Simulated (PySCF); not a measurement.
**Run report: CH7NSSi, geometry relaxation**

System: CH7NSSi.
Method: PBE0-D3(BJ)/def2-SVP geometry optimisation, gas phase (PySCF 2.14.0).

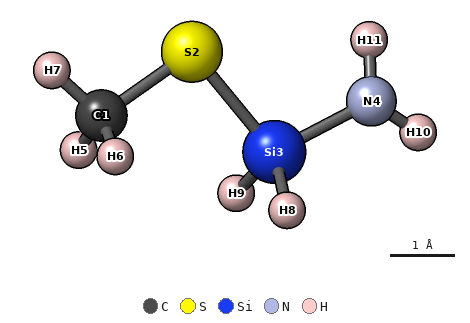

Fig. 1: The input geometry (ball-and-stick view, seen at a tilt; atoms are numbered from 1 in the order of the input). Bond lengths as drawn: C–H 1.05 to 1.10 Å, C–S 1.81 Å, H–N 0.97 to 1.01 Å, H–Si 1.44 to 1.45 Å, N–Si 1.76 Å and S–Si 2.14 Å.

Input
```
{"job": {"xc": "PBE0", "basis": "def2-SVP", "d3": "d3bj", "grid": 1, "shake": 0.01, "kind": "geom"}, "charge": 0, "multiplicity": 1}
C     -2.104130    -0.153810     0.066150
S     -0.718130     0.922220     0.500090
Si     0.849010    -0.263670    -0.338940
N      2.317550     0.558470     0.167180
H     -2.176740    -0.252220    -1.026740
H     -2.025390    -1.091010     0.540830
H     -3.008420     0.368710     0.421650
H      0.865840    -1.581800     0.273800
H      0.613630    -0.348410    -1.752420
H      3.177100     0.270710    -0.176250
H      2.247800     1.544960     0.348880
```

The first line tells a small driver script what to run in PySCF; the rest is the geometry in Å.

Launched with:
```bash
OMP_NUM_THREADS=1 python <driver script> task.json out
```

Log
```
step   0  E = -784.13097085  max force = 0.055659
step   1  E = -784.13791173  max force = 0.008740
step   2  E = -784.13886167  max force = 0.002563
step   3  E = -784.13918475  max force = 0.003186
step   4  E = -784.13967850  max force = 0.005900
step   5  E = -784.13926899  max force = 0.012066
step   6  E = -784.14085849  max force = 0.005528
step   7  E = -784.14114906  max force = 0.002698
step   8  E = -784.14141305  max force = 0.001458
step   9  E = -784.14148637  max force = 0.001717
step  10  E = -784.14165925  max force = 0.001465
step  11  E = -784.14173721  max force = 0.001167
step  12  E = -784.14176767  max force = 0.000925
step  13  E = -784.14178283  max force = 0.000981
step  14  E = -784.14184910  max force = 0.001588
step  15  E = -784.14188287  max force = 0.001156
step  16  E = -784.14194682  max force = 0.000844
step  17  E = -784.14203041  max force = 0.000963
step  18  E = -784.14209478  max force = 0.001966
step  19  E = -784.14213922  max force = 0.000628
step  20  E = -784.14217757  max force = 0.000593
step  21  E = -784.14221198  max force = 0.001138
step  22  E = -784.14227076  max force = 0.000989
step  23  E = -784.14230821  max force = 0.001501
step  24  E = -784.14234894  max force = 0.000418
step  25  E = -784.14237924  max force = 0.000854
step  26  E = -784.14240486  max force = 0.001029
step  27  E = -784.14242256  max force = 0.000609
step  28  E = -784.14242791  max force = 0.000142
optimisation converged
```

Trajectory as extended XYZ (Å, eV, eV/Å), 10 of the 29 frames kept, from step=0 to step=28
```
11
Properties=species:S:1:pos:R:3:forces:R:3 step=0 energy=-21337.29054
C    -2.1041   -0.1538    0.0662   -0.4649   1.7732  -0.8506
S    -0.7181    0.9222    0.5001    0.2033   0.2126   0.2255
Si    0.8490   -0.2637   -0.3389    1.0163   1.3061   1.4678
N     2.3176    0.5585    0.1672   -2.8621  -0.0859   0.4613
H    -2.1767   -0.2522   -1.0267   -0.0829  -0.1723   0.0247
H    -2.0254   -1.0910    0.5408    0.0706  -1.5891   0.7171
H    -3.0084    0.3687    0.4217    0.0747  -0.1877  -0.0528
H     0.8658   -1.5818    0.2738   -0.1113  -0.8701   0.0967
H     0.6136   -0.3484   -1.7524   -0.1620  -0.2445  -1.2717
H     3.1771    0.2707   -0.1762    2.1273  -0.5116  -0.7714
H     2.2478    1.5450    0.3489    0.1910   0.3692  -0.0466
11
Properties=species:S:1:pos:R:3:forces:R:3 step=3 energy=-21337.51405
C    -2.1107   -0.2044    0.1143   -0.0447   0.1345  -0.0960
S    -0.7235    0.8321    0.6780    0.0007  -0.0334   0.0217
Si    0.8768   -0.2407   -0.2580   -0.0079  -0.0188   0.0925
N     2.2769    0.7187    0.0237   -0.0913   0.1259   0.0579
H    -2.1442   -0.2712   -0.9837   -0.0017   0.0009   0.0285
H    -2.0600   -1.2115    0.5447    0.0064  -0.0889   0.0442
H    -3.0314    0.2822    0.4647    0.0127  -0.0169  -0.0054
H     1.0673   -1.5916    0.3580    0.0368  -0.0164  -0.0373
H     0.4917   -0.4872   -1.6892   -0.0300   0.0281  -0.0191
H     3.1884    0.4310   -0.3004    0.1638  -0.0924  -0.0072
H     2.2064    1.7288    0.0731   -0.0448  -0.0226  -0.0799
11
Properties=species:S:1:pos:R:3:forces:R:3 step=6 energy=-21337.55959
C    -2.1233   -0.1601    0.0722    0.0378   0.2623  -0.0367
S    -0.6970    0.6050    0.9155   -0.0275  -0.0756  -0.0351
Si    0.9100   -0.3258   -0.1565    0.0928   0.0028   0.2842
N     2.2334    0.7680   -0.0072   -0.1613   0.2340  -0.1482
H    -2.1024    0.0422   -1.0087    0.0139  -0.0400   0.0137
H    -2.1649   -1.2388    0.2493   -0.0299  -0.1534   0.0266
H    -3.0244    0.3052    0.4944    0.0056  -0.0278   0.0284
H     1.3997   -1.6115    0.4332   -0.0592  -0.0241  -0.0677
H     0.3381   -0.6352   -1.5065    0.0285   0.0101  -0.1049
H     3.1735    0.4848   -0.2461    0.1407  -0.1374   0.0455
H     2.0950    1.7524   -0.2144   -0.0414  -0.0508  -0.0059
11
Properties=species:S:1:pos:R:3:forces:R:3 step=9 energy=-21337.57668
C    -2.1355   -0.1593    0.0771   -0.0092  -0.0883   0.0188
S    -0.7016    0.5347    0.9576    0.0014   0.0185   0.0157
Si    0.9226   -0.3295   -0.1403   -0.0178   0.0231  -0.0600
N     2.2136    0.8030   -0.0412    0.0647  -0.0817  -0.0385
H    -2.1023    0.0750   -0.9959   -0.0016   0.0066  -0.0067
H    -2.2116   -1.2486    0.2130    0.0094   0.0461  -0.0015
H    -3.0270    0.3062    0.5184   -0.0027   0.0118  -0.0142
H     1.4514   -1.6110    0.4170    0.0150   0.0020   0.0141
H     0.3621   -0.6373   -1.5030   -0.0091   0.0142   0.0303
H     3.1747    0.4916   -0.1318   -0.0502   0.0379   0.0417
H     2.0913    1.7612   -0.3458    0.0001   0.0099   0.0004
11
Properties=species:S:1:pos:R:3:forces:R:3 step=12 energy=-21337.58433
C    -2.1436   -0.2192    0.1079   -0.0078   0.0060  -0.0095
S    -0.7302    0.6206    0.8896    0.0028   0.0075   0.0032
Si    0.8954   -0.2495   -0.2072   -0.0024  -0.0334   0.0195
N     2.2434    0.8022   -0.0871   -0.0232   0.0007  -0.0476
H    -2.1009   -0.1415   -0.9884    0.0002   0.0001   0.0016
H    -2.1980   -1.2778    0.3984    0.0003  -0.0046   0.0034
H    -3.0513    0.2870    0.4629    0.0007   0.0010  -0.0027
H     1.3640   -1.5615    0.3354   -0.0048   0.0005   0.0013
H     0.3507   -0.4867   -1.5867    0.0037  -0.0004  -0.0028
H     3.1683    0.4608    0.1356    0.0146   0.0042   0.0132
H     2.2398    1.7518   -0.4355    0.0157   0.0183   0.0203
11
Properties=species:S:1:pos:R:3:forces:R:3 step=16 energy=-21337.58921
C    -2.1470   -0.2309    0.0976   -0.0114  -0.0094  -0.0074
S    -0.7413    0.6494    0.8473   -0.0019   0.0198  -0.0026
Si    0.8928   -0.2345   -0.2313    0.0107   0.0021  -0.0028
N     2.2713    0.7785   -0.1295    0.0237  -0.0415  -0.0434
H    -2.0864   -0.2232   -1.0009    0.0001   0.0059   0.0008
H    -2.2111   -1.2693    0.4530    0.0033   0.0025   0.0004
H    -3.0583    0.3002    0.4038   -0.0001  -0.0008  -0.0036
H     1.3132   -1.5563    0.3256    0.0195   0.0075   0.0014
H     0.3837   -0.4495   -1.6260   -0.0166   0.0059   0.0083
H     3.1188    0.4844    0.3360   -0.0067   0.0151   0.0250
H     2.3022    1.7373   -0.4506   -0.0205  -0.0070   0.0239
11
Properties=species:S:1:pos:R:3:forces:R:3 step=19 energy=-21337.59444
C    -2.1465   -0.1892    0.0360   -0.0113  -0.0252   0.0038
S    -0.7345    0.6134    0.8574    0.0028   0.0268   0.0001
Si    0.9121   -0.2839   -0.1950   -0.0055  -0.0323   0.0078
N     2.2846    0.7451   -0.1582    0.0157  -0.0236  -0.0232
H    -2.0852   -0.0881   -1.0573    0.0026   0.0027  -0.0020
H    -2.2221   -1.2533    0.3016    0.0032   0.0051   0.0050
H    -3.0519    0.3225    0.3890   -0.0003   0.0032  -0.0059
H     1.3636   -1.5732    0.4112    0.0013  -0.0033  -0.0094
H     0.3928   -0.5561   -1.5743   -0.0033   0.0130   0.0015
H     3.0860    0.5230    0.4176   -0.0111   0.0172   0.0203
H     2.2388    1.7259   -0.4031    0.0060   0.0165   0.0019
11
Properties=species:S:1:pos:R:3:forces:R:3 step=22 energy=-21337.59802
C    -2.1421   -0.1939    0.0201    0.0263   0.0314   0.0059
S    -0.7365    0.6915    0.7693   -0.0036  -0.0509   0.0097
Si    0.9106   -0.2706   -0.2284   -0.0127   0.0427   0.0064
N     2.3253    0.7054   -0.1376   -0.0140   0.0120   0.0022
H    -2.0764   -0.1886   -1.0778   -0.0029  -0.0101  -0.0019
H    -2.2057   -1.2294    0.3824   -0.0068  -0.0073  -0.0058
H    -3.0536    0.3396    0.3212   -0.0004  -0.0005   0.0000
H     1.2846   -1.5850    0.3756   -0.0210  -0.0062   0.0067
H     0.4425   -0.4957   -1.6327    0.0206  -0.0025  -0.0074
H     3.0088    0.5175    0.5857   -0.0029  -0.0037   0.0089
H     2.2801    1.6952   -0.3528    0.0174  -0.0049  -0.0247
11
Properties=species:S:1:pos:R:3:forces:R:3 step=25 energy=-21337.60098
C    -2.1407   -0.2068    0.0090   -0.0069  -0.0073  -0.0085
S    -0.7530    0.7169    0.7411   -0.0062   0.0167   0.0048
Si    0.9037   -0.2431   -0.2389    0.0097  -0.0439  -0.0032
N     2.3468    0.6847   -0.1000   -0.0197   0.0034   0.0203
H    -2.0601   -0.2509   -1.0874    0.0023   0.0054  -0.0011
H    -2.2053   -1.2270    0.4135    0.0011   0.0011  -0.0014
H    -3.0604    0.3331    0.2711   -0.0001  -0.0013   0.0011
H     1.2036   -1.5796    0.3590    0.0099   0.0013  -0.0057
H     0.5000   -0.4284   -1.6682   -0.0131   0.0143   0.0022
H     2.9532    0.5251    0.6959    0.0034   0.0097   0.0061
H     2.3497    1.6621   -0.3702    0.0196   0.0006  -0.0148
11
Properties=species:S:1:pos:R:3:forces:R:3 step=28 energy=-21337.60230
C    -2.1412   -0.2059   -0.0262   -0.0033  -0.0038   0.0001
S    -0.7713    0.7184    0.7392    0.0057   0.0069  -0.0054
Si    0.9019   -0.2426   -0.2165    0.0011  -0.0023   0.0030
N     2.3545    0.6657   -0.0518   -0.0047   0.0054   0.0073
H    -2.0427   -0.2348   -1.1217   -0.0002   0.0036  -0.0004
H    -2.2054   -1.2317    0.3640    0.0011  -0.0001  -0.0022
H    -3.0689    0.3242    0.2280    0.0002  -0.0010   0.0015
H     1.1712   -1.5871    0.3770   -0.0018  -0.0020  -0.0045
H     0.5296   -0.3976   -1.6574    0.0019  -0.0020  -0.0005
H     2.9085    0.5603    0.7904    0.0019  -0.0019  -0.0010
H     2.4017    1.6170   -0.4002   -0.0018  -0.0027   0.0021
```

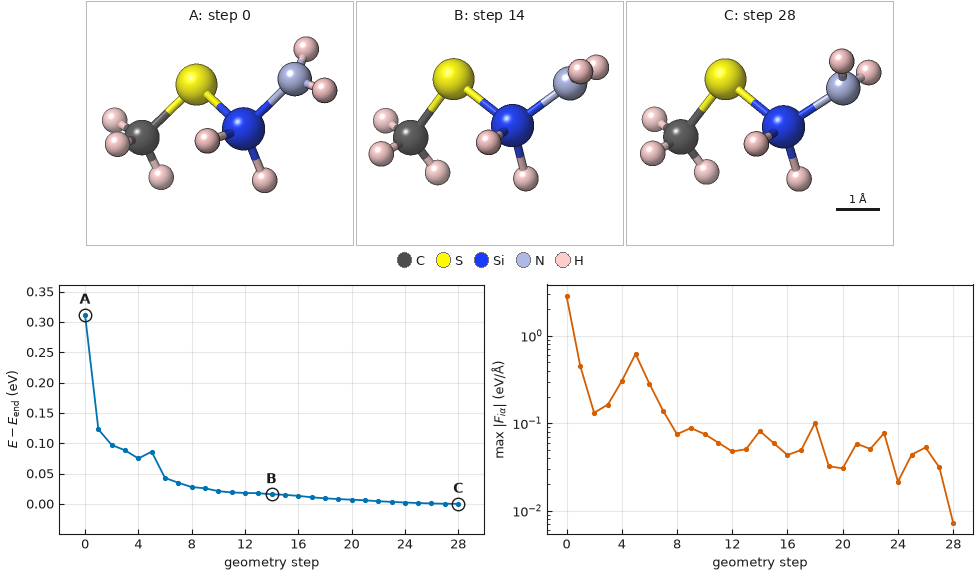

Fig. 2: Frames of the relaxation (ball-and-stick view, seen at a tilt) above the curves, on which the letters mark them (steps are counted from 0).

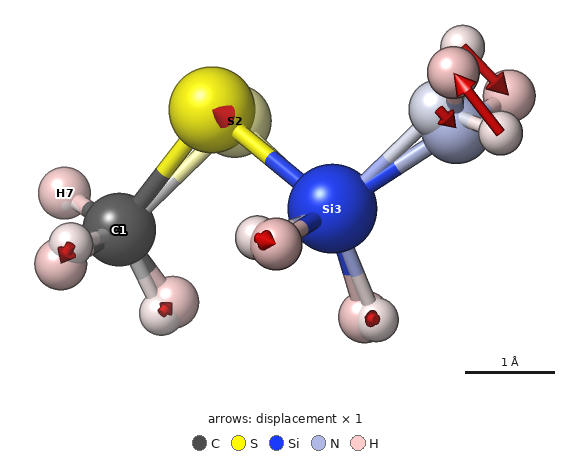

Fig. 3: Start (faint) and end (solid) with the displacements as red arrows, at true length (ball-and-stick view, seen at a tilt). The two geometries are laid on each other by the best rigid fit. Over 28 geometry steps the energy falls by 0.312 eV. Largest force component: 2.9 eV/Å at the start, 0.0073 eV/Å at the end. H10 moves most after the best rigid fit: 0.88 Å. By element the largest moves are H 0.88 Å, S 0.42 Å, N 0.30 Å, Si 0.06 Å, C 0.04 Å. Among the contacts that change: Si3–H9 1.435 → 1.496 Å, C1–H6 1.054 → 1.099 Å, N4–H10 0.969 → 1.014 Å, Si3–H8 1.454 → 1.494 Å. Among the angles that change: S2–Si3–N4 103.9° → 112.2°, N4–Si3–H9 116.6° → 110.9°, H10–N4–H11 114.6° → 111.0°. (Atoms are counted from 1 in the order of the input.)

Summary

```csv
quantity,value
outcome,converged
total energy,−784.142428 hartree
dipole moment,0.41 D
point group,C1
hardware,"1 CPU thread, shared host"
wall time,83 s
peak memory,0.41 GiB
```

Hardware used: one thread of Arm Neoverse V2. The machine was shared with other jobs.
